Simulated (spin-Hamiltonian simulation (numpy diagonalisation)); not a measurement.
# A muon and two ¹⁹F nuclei

Without an applied field, a muon's spin precesses in the fields of nearby nuclear moments. The curve is computed for a muon at rest with two ¹⁹F nuclei on opposite sides, both 1.08 Å away, averaged over a powder.

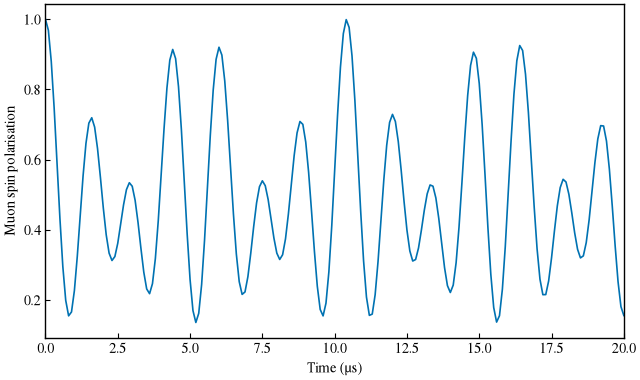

The polarisation first falls to 0.15 at 0.8 µs. Several frequencies overlap in the signal; the strongest parts are near 0.67 and 0.48 MHz. They scale with the dipolar frequency (μ₀/4π) h γ_μ γ_n / r³, 0.283 MHz for the ¹⁹F nuclei, and so with 1/r³: with all distances 1 % longer the oscillation would be about 3 % slower. For this arrangement of nuclei a share of 0.49 doesn't oscillate.
